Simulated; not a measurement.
Molecular dynamics of BSi2H6O (charge +1) (part 2 of 4)

Continued. System: BSi2H6O, charge +1, SMILES [SiH2+]BO[SiH3]. Method: RKS revPBE/6-31G. It belongs to a series of runs on one base structure; here: dynamics from the start.

Geometry of the input (Å):
```
Si -1.4105  1.4994  0.1783
B  0.5840  1.4414  0.0155
O  0.1281  0.1151  -0.0047
Si 0.7670  -1.6433  -0.1319
H  -2.2855  1.3245  -1.0336
H  -2.0860  1.2148  1.4928
H  1.6782  1.9002  -0.0545
H  -0.0174  -2.1872  -1.2893
H  0.4070  -2.2203  1.2057
H  2.2352  -1.4445  -0.3782
```

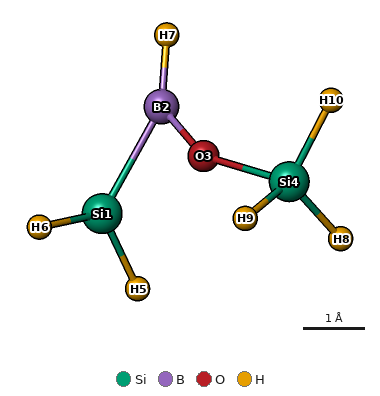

Fig. 1: The geometry at step 229 of the log (ball-and-stick view, seen at a tilt; atoms are numbered from 1 in the order of the input).

**Log, continued**
```
md step   146: t =    73.00 fs  T =    92.2 K  F+E_penalty+E_count = -18561.76787425 eV  E_kin = 0.119153 eV  (14 SCF iters)
md step   147: t =    73.50 fs  T =   105.1 K  F+E_penalty+E_count = -18561.76455507 eV  E_kin = 0.135815 eV  (14 SCF iters)
md step   148: t =    74.00 fs  T =    96.8 K  F+E_penalty+E_count = -18561.76053313 eV  E_kin = 0.125077 eV  (14 SCF iters)
md step   149: t =    74.50 fs  T =    89.8 K  F+E_penalty+E_count = -18561.75676244 eV  E_kin = 0.116064 eV  (14 SCF iters)
md step   150: t =    75.00 fs  T =    96.1 K  F+E_penalty+E_count = -18561.75457219 eV  E_kin = 0.124247 eV  (13 SCF iters)
md step   151: t =    75.50 fs  T =    95.0 K  F+E_penalty+E_count = -18561.75417836 eV  E_kin = 0.122826 eV  (13 SCF iters)
md step   152: t =    76.00 fs  T =    86.7 K  F+E_penalty+E_count = -18561.75421416 eV  E_kin = 0.112108 eV  (13 SCF iters)
md step   153: t =    76.50 fs  T =    93.0 K  F+E_penalty+E_count = -18561.75455873 eV  E_kin = 0.120267 eV  (13 SCF iters)
md step   154: t =    77.00 fs  T =    97.1 K  F+E_penalty+E_count = -18561.75661022 eV  E_kin = 0.125503 eV  (13 SCF iters)
md step   155: t =    77.50 fs  T =    96.5 K  F+E_penalty+E_count = -18561.76043287 eV  E_kin = 0.124703 eV  (13 SCF iters)
md step   156: t =    78.00 fs  T =   116.7 K  F+E_penalty+E_count = -18561.76540884 eV  E_kin = 0.150870 eV  (13 SCF iters)
md step   157: t =    78.50 fs  T =   116.3 K  F+E_penalty+E_count = -18561.77162399 eV  E_kin = 0.150350 eV  (14 SCF iters)
md step   158: t =    79.00 fs  T =   122.2 K  F+E_penalty+E_count = -18561.77847876 eV  E_kin = 0.157914 eV  (14 SCF iters)
md step   159: t =    79.50 fs  T =   122.7 K  F+E_penalty+E_count = -18561.78375708 eV  E_kin = 0.158607 eV  (14 SCF iters)
md step   160: t =    80.00 fs  T =   141.2 K  F+E_penalty+E_count = -18561.78739055 eV  E_kin = 0.182538 eV  (14 SCF iters)
md step   161: t =    80.50 fs  T =   149.2 K  F+E_penalty+E_count = -18561.79026420 eV  E_kin = 0.192890 eV  (14 SCF iters)
md step   162: t =    81.00 fs  T =   142.0 K  F+E_penalty+E_count = -18561.79183312 eV  E_kin = 0.183579 eV  (13 SCF iters)
md step   163: t =    81.50 fs  T =   132.3 K  F+E_penalty+E_count = -18561.79192401 eV  E_kin = 0.170963 eV  (13 SCF iters)
md step   164: t =    82.00 fs  T =   140.5 K  F+E_penalty+E_count = -18561.79043660 eV  E_kin = 0.181594 eV  (13 SCF iters)
md step   165: t =    82.50 fs  T =   143.2 K  F+E_penalty+E_count = -18561.78668977 eV  E_kin = 0.185118 eV  (14 SCF iters)
md step   166: t =    83.00 fs  T =   126.5 K  F+E_penalty+E_count = -18561.78217055 eV  E_kin = 0.163567 eV  (13 SCF iters)
md step   167: t =    83.50 fs  T =   130.9 K  F+E_penalty+E_count = -18561.77891542 eV  E_kin = 0.169247 eV  (13 SCF iters)
md step   168: t =    84.00 fs  T =   135.9 K  F+E_penalty+E_count = -18561.77706502 eV  E_kin = 0.175726 eV  (13 SCF iters)
md step   169: t =    84.50 fs  T =   120.5 K  F+E_penalty+E_count = -18561.77603462 eV  E_kin = 0.155786 eV  (13 SCF iters)
md step   170: t =    85.00 fs  T =   102.7 K  F+E_penalty+E_count = -18561.77619485 eV  E_kin = 0.132706 eV  (13 SCF iters)
md step   171: t =    85.50 fs  T =   111.3 K  F+E_penalty+E_count = -18561.77877113 eV  E_kin = 0.143921 eV  (13 SCF iters)
md step   172: t =    86.00 fs  T =   112.1 K  F+E_penalty+E_count = -18561.78339849 eV  E_kin = 0.144860 eV  (13 SCF iters)
md step   173: t =    86.50 fs  T =   111.0 K  F+E_penalty+E_count = -18561.78810075 eV  E_kin = 0.143477 eV  (13 SCF iters)
md step   174: t =    87.00 fs  T =   117.8 K  F+E_penalty+E_count = -18561.79221560 eV  E_kin = 0.152310 eV  (13 SCF iters)
md step   175: t =    87.50 fs  T =   121.0 K  F+E_penalty+E_count = -18561.79635698 eV  E_kin = 0.156464 eV  (14 SCF iters)
md step   176: t =    88.00 fs  T =   120.6 K  F+E_penalty+E_count = -18561.80065204 eV  E_kin = 0.155897 eV  (14 SCF iters)
md step   177: t =    88.50 fs  T =   130.8 K  F+E_penalty+E_count = -18561.80378732 eV  E_kin = 0.169046 eV  (14 SCF iters)
md step   178: t =    89.00 fs  T =   145.2 K  F+E_penalty+E_count = -18561.80544828 eV  E_kin = 0.187704 eV  (14 SCF iters)
md step   179: t =    89.50 fs  T =   142.3 K  F+E_penalty+E_count = -18561.80484678 eV  E_kin = 0.183990 eV  (14 SCF iters)
md step   180: t =    90.00 fs  T =   135.1 K  F+E_penalty+E_count = -18561.80105548 eV  E_kin = 0.174580 eV  (14 SCF iters)
md step   181: t =    90.50 fs  T =   130.7 K  F+E_penalty+E_count = -18561.79498220 eV  E_kin = 0.168924 eV  (14 SCF iters)
md step   182: t =    91.00 fs  T =   110.4 K  F+E_penalty+E_count = -18561.78746046 eV  E_kin = 0.142657 eV  (13 SCF iters)
md step   183: t =    91.50 fs  T =    98.9 K  F+E_penalty+E_count = -18561.77936556 eV  E_kin = 0.127880 eV  (13 SCF iters)
md step   184: t =    92.00 fs  T =    86.4 K  F+E_penalty+E_count = -18561.77222657 eV  E_kin = 0.111726 eV  (12 SCF iters)
md step   185: t =    92.50 fs  T =    76.5 K  F+E_penalty+E_count = -18561.76828120 eV  E_kin = 0.098898 eV  (13 SCF iters)
md step   186: t =    93.00 fs  T =    87.2 K  F+E_penalty+E_count = -18561.76753669 eV  E_kin = 0.112722 eV  (13 SCF iters)
md step   187: t =    93.50 fs  T =    88.8 K  F+E_penalty+E_count = -18561.76817942 eV  E_kin = 0.114730 eV  (13 SCF iters)
md step   188: t =    94.00 fs  T =    86.6 K  F+E_penalty+E_count = -18561.76844525 eV  E_kin = 0.111896 eV  (13 SCF iters)
md step   189: t =    94.50 fs  T =    89.1 K  F+E_penalty+E_count = -18561.76794947 eV  E_kin = 0.115193 eV  (13 SCF iters)
md step   190: t =    95.00 fs  T =   100.6 K  F+E_penalty+E_count = -18561.76789157 eV  E_kin = 0.130048 eV  (13 SCF iters)
md step   191: t =    95.50 fs  T =    92.3 K  F+E_penalty+E_count = -18561.76755323 eV  E_kin = 0.119298 eV  (13 SCF iters)
md step   192: t =    96.00 fs  T =    96.5 K  F+E_penalty+E_count = -18561.76700581 eV  E_kin = 0.124744 eV  (13 SCF iters)
md step   193: t =    96.50 fs  T =   102.3 K  F+E_penalty+E_count = -18561.76531837 eV  E_kin = 0.132181 eV  (13 SCF iters)
md step   194: t =    97.00 fs  T =   113.6 K  F+E_penalty+E_count = -18561.76048696 eV  E_kin = 0.146805 eV  (13 SCF iters)
md step   195: t =    97.50 fs  T =   109.0 K  F+E_penalty+E_count = -18561.75370753 eV  E_kin = 0.140858 eV  (13 SCF iters)
md step   196: t =    98.00 fs  T =   110.9 K  F+E_penalty+E_count = -18561.74686841 eV  E_kin = 0.143407 eV  (13 SCF iters)
md step   197: t =    98.50 fs  T =   105.5 K  F+E_penalty+E_count = -18561.74091684 eV  E_kin = 0.136375 eV  (13 SCF iters)
md step   198: t =    99.00 fs  T =   111.8 K  F+E_penalty+E_count = -18561.73705707 eV  E_kin = 0.144470 eV  (13 SCF iters)
md step   199: t =    99.50 fs  T =   101.9 K  F+E_penalty+E_count = -18561.73658527 eV  E_kin = 0.131720 eV  (13 SCF iters)
md step   200: t =   100.00 fs  T =   105.1 K  F+E_penalty+E_count = -18561.73954996 eV  E_kin = 0.135790 eV  (13 SCF iters)
md step   201: t =   100.50 fs  T =    95.7 K  F+E_penalty+E_count = -18561.74392454 eV  E_kin = 0.123738 eV  (13 SCF iters)
md step   202: t =   101.00 fs  T =    98.3 K  F+E_penalty+E_count = -18561.74815644 eV  E_kin = 0.127045 eV  (13 SCF iters)
md step   203: t =   101.50 fs  T =   108.0 K  F+E_penalty+E_count = -18561.75157755 eV  E_kin = 0.139548 eV  (13 SCF iters)
md step   204: t =   102.00 fs  T =   117.3 K  F+E_penalty+E_count = -18561.75384976 eV  E_kin = 0.151664 eV  (13 SCF iters)
md step   205: t =   102.50 fs  T =   114.6 K  F+E_penalty+E_count = -18561.75639322 eV  E_kin = 0.148092 eV  (14 SCF iters)
md step   206: t =   103.00 fs  T =   113.7 K  F+E_penalty+E_count = -18561.75916593 eV  E_kin = 0.147010 eV  (14 SCF iters)
md step   207: t =   103.50 fs  T =   122.5 K  F+E_penalty+E_count = -18561.76079328 eV  E_kin = 0.158280 eV  (14 SCF iters)
md step   208: t =   104.00 fs  T =   120.9 K  F+E_penalty+E_count = -18561.76129874 eV  E_kin = 0.156264 eV  (14 SCF iters)
md step   209: t =   104.50 fs  T =   114.8 K  F+E_penalty+E_count = -18561.76091937 eV  E_kin = 0.148443 eV  (14 SCF iters)
md step   210: t =   105.00 fs  T =   106.7 K  F+E_penalty+E_count = -18561.76031972 eV  E_kin = 0.137905 eV  (14 SCF iters)
md step   211: t =   105.50 fs  T =   103.0 K  F+E_penalty+E_count = -18561.76036447 eV  E_kin = 0.133158 eV  (14 SCF iters)
md step   212: t =   106.00 fs  T =    94.4 K  F+E_penalty+E_count = -18561.76018141 eV  E_kin = 0.122035 eV  (14 SCF iters)
md step   213: t =   106.50 fs  T =    94.3 K  F+E_penalty+E_count = -18561.76109986 eV  E_kin = 0.121893 eV  (14 SCF iters)
md step   214: t =   107.00 fs  T =    99.2 K  F+E_penalty+E_count = -18561.76441753 eV  E_kin = 0.128193 eV  (14 SCF iters)
md step   215: t =   107.50 fs  T =    97.2 K  F+E_penalty+E_count = -18561.76910633 eV  E_kin = 0.125644 eV  (14 SCF iters)
md step   216: t =   108.00 fs  T =   101.9 K  F+E_penalty+E_count = -18561.77490591 eV  E_kin = 0.131693 eV  (14 SCF iters)
md step   217: t =   108.50 fs  T =    87.5 K  F+E_penalty+E_count = -18561.77967124 eV  E_kin = 0.113117 eV  (14 SCF iters)
md step   218: t =   109.00 fs  T =    92.1 K  F+E_penalty+E_count = -18561.78249656 eV  E_kin = 0.118997 eV  (14 SCF iters)
md step   219: t =   109.50 fs  T =    77.7 K  F+E_penalty+E_count = -18561.78369968 eV  E_kin = 0.100493 eV  (14 SCF iters)
md step   220: t =   110.00 fs  T =    73.8 K  F+E_penalty+E_count = -18561.78392905 eV  E_kin = 0.095429 eV  (13 SCF iters)
md step   221: t =   110.50 fs  T =    82.4 K  F+E_penalty+E_count = -18561.78348811 eV  E_kin = 0.106453 eV  (13 SCF iters)
md step   222: t =   111.00 fs  T =    80.2 K  F+E_penalty+E_count = -18561.78275604 eV  E_kin = 0.103643 eV  (13 SCF iters)
md step   223: t =   111.50 fs  T =    71.2 K  F+E_penalty+E_count = -18561.78244858 eV  E_kin = 0.092039 eV  (13 SCF iters)
md step   224: t =   112.00 fs  T =    64.4 K  F+E_penalty+E_count = -18561.78182099 eV  E_kin = 0.083209 eV  (13 SCF iters)
md step   225: t =   112.50 fs  T =    62.1 K  F+E_penalty+E_count = -18561.78005263 eV  E_kin = 0.080208 eV  (13 SCF iters)
md step   226: t =   113.00 fs  T =    58.3 K  F+E_penalty+E_count = -18561.77718949 eV  E_kin = 0.075385 eV  (13 SCF iters)
md step   227: t =   113.50 fs  T =    47.6 K  F+E_penalty+E_count = -18561.77438553 eV  E_kin = 0.061483 eV  (13 SCF iters)
md step   228: t =   114.00 fs  T =    50.7 K  F+E_penalty+E_count = -18561.77176142 eV  E_kin = 0.065592 eV  (13 SCF iters)
md step   229: t =   114.50 fs  T =    49.2 K  F+E_penalty+E_count = -18561.76875863 eV  E_kin = 0.063631 eV  (13 SCF iters)
md step   230: t =   115.00 fs  T =    47.4 K  F+E_penalty+E_count = -18561.76673212 eV  E_kin = 0.061205 eV  (13 SCF iters)
md step   231: t =   115.50 fs  T =    49.8 K  F+E_penalty+E_count = -18561.76536378 eV  E_kin = 0.064375 eV  (13 SCF iters)
md step   232: t =   116.00 fs  T =    50.4 K  F+E_penalty+E_count = -18561.76433014 eV  E_kin = 0.065110 eV  (13 SCF iters)
md step   233: t =   116.50 fs  T =    55.1 K  F+E_penalty+E_count = -18561.76457351 eV  E_kin = 0.071262 eV  (13 SCF iters)
md step   234: t =   117.00 fs  T =    60.4 K  F+E_penalty+E_count = -18561.76538080 eV  E_kin = 0.078129 eV  (13 SCF iters)
md step   235: t =   117.50 fs  T =    52.2 K  F+E_penalty+E_count = -18561.76726275 eV  E_kin = 0.067536 eV  (13 SCF iters)
md step   236: t =   118.00 fs  T =    57.7 K  F+E_penalty+E_count = -18561.77014508 eV  E_kin = 0.074601 eV  (13 SCF iters)
md step   237: t =   118.50 fs  T =    45.6 K  F+E_penalty+E_count = -18561.77182597 eV  E_kin = 0.058941 eV  (13 SCF iters)
md step   238: t =   119.00 fs  T =    49.5 K  F+E_penalty+E_count = -18561.77185100 eV  E_kin = 0.063948 eV  (13 SCF iters)
md step   239: t =   119.50 fs  T =    52.4 K  F+E_penalty+E_count = -18561.77016329 eV  E_kin = 0.067737 eV  (13 SCF iters)
md step   240: t =   120.00 fs  T =    45.7 K  F+E_penalty+E_count = -18561.76738642 eV  E_kin = 0.059048 eV  (13 SCF iters)
md step   241: t =   120.50 fs  T =    35.3 K  F+E_penalty+E_count = -18561.76504030 eV  E_kin = 0.045602 eV  (13 SCF iters)
md step   242: t =   121.00 fs  T =    35.3 K  F+E_penalty+E_count = -18561.76345748 eV  E_kin = 0.045575 eV  (13 SCF iters)
md step   243: t =   121.50 fs  T =    27.6 K  F+E_penalty+E_count = -18561.76242345 eV  E_kin = 0.035629 eV  (13 SCF iters)
md step   244: t =   122.00 fs  T =    29.0 K  F+E_penalty+E_count = -18561.76238871 eV  E_kin = 0.037492 eV  (13 SCF iters)
md step   245: t =   122.50 fs  T =    30.4 K  F+E_penalty+E_count = -18561.76371716 eV  E_kin = 0.039294 eV  (13 SCF iters)
md step   246: t =   123.00 fs  T =    39.1 K  F+E_penalty+E_count = -18561.76687379 eV  E_kin = 0.050570 eV  (13 SCF iters)
md step   247: t =   123.50 fs  T =    42.5 K  F+E_penalty+E_count = -18561.77114128 eV  E_kin = 0.054875 eV  (13 SCF iters)
md step   248: t =   124.00 fs  T =    47.7 K  F+E_penalty+E_count = -18561.77603417 eV  E_kin = 0.061616 eV  (13 SCF iters)
md step   249: t =   124.50 fs  T =    58.0 K  F+E_penalty+E_count = -18561.78175507 eV  E_kin = 0.074947 eV  (13 SCF iters)
md step   250: t =   125.00 fs  T =    66.7 K  F+E_penalty+E_count = -18561.78659656 eV  E_kin = 0.086262 eV  (13 SCF iters)
md step   251: t =   125.50 fs  T =    65.5 K  F+E_penalty+E_count = -18561.78985291 eV  E_kin = 0.084697 eV  (13 SCF iters)
md step   252: t =   126.00 fs  T =    57.8 K  F+E_penalty+E_count = -18561.79162553 eV  E_kin = 0.074651 eV  (13 SCF iters)
md step   253: t =   126.50 fs  T =    61.6 K  F+E_penalty+E_count = -18561.79196204 eV  E_kin = 0.079605 eV  (13 SCF iters)
md step   254: t =   127.00 fs  T =    54.3 K  F+E_penalty+E_count = -18561.79110695 eV  E_kin = 0.070136 eV  (13 SCF iters)
md step   255: t =   127.50 fs  T =    52.1 K  F+E_penalty+E_count = -18561.79011075 eV  E_kin = 0.067405 eV  (13 SCF iters)
md step   256: t =   128.00 fs  T =    56.6 K  F+E_penalty+E_count = -18561.78987454 eV  E_kin = 0.073142 eV  (13 SCF iters)
md step   257: t =   128.50 fs  T =    57.9 K  F+E_penalty+E_count = -18561.79046283 eV  E_kin = 0.074879 eV  (13 SCF iters)
md step   258: t =   129.00 fs  T =    61.1 K  F+E_penalty+E_count = -18561.79114950 eV  E_kin = 0.078916 eV  (13 SCF iters)
md step   259: t =   129.50 fs  T =    62.8 K  F+E_penalty+E_count = -18561.79173755 eV  E_kin = 0.081209 eV  (13 SCF iters)
md step   260: t =   130.00 fs  T =    64.9 K  F+E_penalty+E_count = -18561.79286030 eV  E_kin = 0.083919 eV  (13 SCF iters)
md step   261: t =   130.50 fs  T =    78.2 K  F+E_penalty+E_count = -18561.79457369 eV  E_kin = 0.101072 eV  (13 SCF iters)
md step   262: t =   131.00 fs  T =    85.8 K  F+E_penalty+E_count = -18561.79592920 eV  E_kin = 0.110952 eV  (13 SCF iters)
md step   263: t =   131.50 fs  T =    95.9 K  F+E_penalty+E_count = -18561.79595632 eV  E_kin = 0.123907 eV  (14 SCF iters)
md step   264: t =   132.00 fs  T =    95.8 K  F+E_penalty+E_count = -18561.79382094 eV  E_kin = 0.123876 eV  (14 SCF iters)
md step   265: t =   132.50 fs  T =    90.5 K  F+E_penalty+E_count = -18561.78966767 eV  E_kin = 0.116949 eV  (14 SCF iters)
md step   266: t =   133.00 fs  T =    82.0 K  F+E_penalty+E_count = -18561.78523221 eV  E_kin = 0.105960 eV  (13 SCF iters)
md step   267: t =   133.50 fs  T =    79.1 K  F+E_penalty+E_count = -18561.78174906 eV  E_kin = 0.102249 eV  (13 SCF iters)
md step   268: t =   134.00 fs  T =    67.8 K  F+E_penalty+E_count = -18561.77844335 eV  E_kin = 0.087612 eV  (14 SCF iters)
md step   269: t =   134.50 fs  T =    69.3 K  F+E_penalty+E_count = -18561.77485071 eV  E_kin = 0.089552 eV  (13 SCF iters)
md step   270: t =   135.00 fs  T =    51.0 K  F+E_penalty+E_count = -18561.77140421 eV  E_kin = 0.065870 eV  (13 SCF iters)
md step   271: t =   135.50 fs  T =    52.5 K  F+E_penalty+E_count = -18561.76825627 eV  E_kin = 0.067845 eV  (13 SCF iters)
md step   272: t =   136.00 fs  T =    60.1 K  F+E_penalty+E_count = -18561.76494168 eV  E_kin = 0.077640 eV  (13 SCF iters)
md step   273: t =   136.50 fs  T =    71.7 K  F+E_penalty+E_count = -18561.76167604 eV  E_kin = 0.092736 eV  (13 SCF iters)
md step   274: t =   137.00 fs  T =    69.3 K  F+E_penalty+E_count = -18561.75867004 eV  E_kin = 0.089582 eV  (13 SCF iters)
md step   275: t =   137.50 fs  T =    68.3 K  F+E_penalty+E_count = -18561.75590406 eV  E_kin = 0.088242 eV  (13 SCF iters)
md step   276: t =   138.00 fs  T =    67.4 K  F+E_penalty+E_count = -18561.75425260 eV  E_kin = 0.087120 eV  (13 SCF iters)
md step   277: t =   138.50 fs  T =    73.2 K  F+E_penalty+E_count = -18561.75326894 eV  E_kin = 0.094673 eV  (13 SCF iters)
md step   278: t =   139.00 fs  T =    65.1 K  F+E_penalty+E_count = -18561.75147541 eV  E_kin = 0.084148 eV  (13 SCF iters)
md step   279: t =   139.50 fs  T =    63.4 K  F+E_penalty+E_count = -18561.74960577 eV  E_kin = 0.081941 eV  (13 SCF iters)
md step   280: t =   140.00 fs  T =    68.0 K  F+E_penalty+E_count = -18561.74851538 eV  E_kin = 0.087929 eV  (13 SCF iters)
md step   281: t =   140.50 fs  T =    75.6 K  F+E_penalty+E_count = -18561.74854200 eV  E_kin = 0.097729 eV  (13 SCF iters)
md step   282: t =   141.00 fs  T =    80.2 K  F+E_penalty+E_count = -18561.75011933 eV  E_kin = 0.103666 eV  (13 SCF iters)
md step   283: t =   141.50 fs  T =    89.3 K  F+E_penalty+E_count = -18561.75277016 eV  E_kin = 0.115447 eV  (13 SCF iters)
md step   284: t =   142.00 fs  T =    77.6 K  F+E_penalty+E_count = -18561.75539896 eV  E_kin = 0.100291 eV  (13 SCF iters)
md step   285: t =   142.50 fs  T =    84.7 K  F+E_penalty+E_count = -18561.75891737 eV  E_kin = 0.109498 eV  (14 SCF iters)
md step   286: t =   143.00 fs  T =    92.0 K  F+E_penalty+E_count = -18561.76368416 eV  E_kin = 0.118870 eV  (14 SCF iters)
md step   287: t =   143.50 fs  T =    79.1 K  F+E_penalty+E_count = -18561.76791488 eV  E_kin = 0.102185 eV  (14 SCF iters)
md step   288: t =   144.00 fs  T =    80.4 K  F+E_penalty+E_count = -18561.77298043 eV  E_kin = 0.103863 eV  (14 SCF iters)
md step   289: t =   144.50 fs  T =    78.0 K  F+E_penalty+E_count = -18561.77870666 eV  E_kin = 0.100879 eV  (14 SCF iters)
md step   290: t =   145.00 fs  T =    86.5 K  F+E_penalty+E_count = -18561.78370474 eV  E_kin = 0.111750 eV  (14 SCF iters)
md step   291: t =   145.50 fs  T =   100.1 K  F+E_penalty+E_count = -18561.78905187 eV  E_kin = 0.129380 eV  (14 SCF iters)
md step   292: t =   146.00 fs  T =    92.7 K  F+E_penalty+E_count = -18561.79323615 eV  E_kin = 0.119857 eV  (14 SCF iters)
md step   293: t =   146.50 fs  T =    91.7 K  F+E_penalty+E_count = -18561.79536209 eV  E_kin = 0.118506 eV  (14 SCF iters)
md step   294: t =   147.00 fs  T =    87.0 K  F+E_penalty+E_count = -18561.79665228 eV  E_kin = 0.112469 eV  (14 SCF iters)
md step   295: t =   147.50 fs  T =    73.1 K  F+E_penalty+E_count = -18561.79716684 eV  E_kin = 0.094530 eV  (13 SCF iters)
md step   296: t =   148.00 fs  T =    74.4 K  F+E_penalty+E_count = -18561.79756968 eV  E_kin = 0.096151 eV  (13 SCF iters)
md step   297: t =   148.50 fs  T =    84.1 K  F+E_penalty+E_count = -18561.79887652 eV  E_kin = 0.108649 eV  (13 SCF iters)
md step   298: t =   149.00 fs  T =    88.1 K  F+E_penalty+E_count = -18561.80209657 eV  E_kin = 0.113942 eV  (13 SCF iters)
md step   299: t =   149.50 fs  T =    91.5 K  F+E_penalty+E_count = -18561.80662119 eV  E_kin = 0.118291 eV  (13 SCF iters)
md step   300: t =   150.00 fs  T =   104.3 K  F+E_penalty+E_count = -18561.81059500 eV  E_kin = 0.134790 eV  (14 SCF iters)
md step   301: t =   150.50 fs  T =   103.7 K  F+E_penalty+E_count = -18561.81378076 eV  E_kin = 0.134086 eV  (14 SCF iters)
md step   302: t =   151.00 fs  T =   110.4 K  F+E_penalty+E_count = -18561.81648237 eV  E_kin = 0.142680 eV  (14 SCF iters)
md step   303: t =   151.50 fs  T =   103.5 K  F+E_penalty+E_count = -18561.81793500 eV  E_kin = 0.133813 eV  (14 SCF iters)
md step   304: t =   152.00 fs  T =   107.1 K  F+E_penalty+E_count = -18561.81733582 eV  E_kin = 0.138471 eV  (14 SCF iters)
md step   305: t =   152.50 fs  T =   120.2 K  F+E_penalty+E_count = -18561.81491350 eV  E_kin = 0.155396 eV  (13 SCF iters)
md step   306: t =   153.00 fs  T =   129.7 K  F+E_penalty+E_count = -18561.81031954 eV  E_kin = 0.167707 eV  (14 SCF iters)
md step   307: t =   153.50 fs  T =   112.1 K  F+E_penalty+E_count = -18561.80440488 eV  E_kin = 0.144952 eV  (13 SCF iters)
md step   308: t =   154.00 fs  T =    99.2 K  F+E_penalty+E_count = -18561.79851000 eV  E_kin = 0.128200 eV  (13 SCF iters)
md step   309: t =   154.50 fs  T =    97.7 K  F+E_penalty+E_count = -18561.79376485 eV  E_kin = 0.126277 eV  (13 SCF iters)
md step   310: t =   155.00 fs  T =    95.8 K  F+E_penalty+E_count = -18561.79038810 eV  E_kin = 0.123795 eV  (13 SCF iters)
md step   311: t =   155.50 fs  T =    99.2 K  F+E_penalty+E_count = -18561.78909484 eV  E_kin = 0.128250 eV  (13 SCF iters)
```

The revPBE/6-31G dynamics run behind this (10 atoms in its input) took 12 min on one thread of Arm Neoverse V2. The command was `dft run input.yaml --threads 1 --pin off --max-ram 2048MiB --backend cpu --events-out ev --progress --plain --runs-dir out`. The host was shared, and the program was a development build.
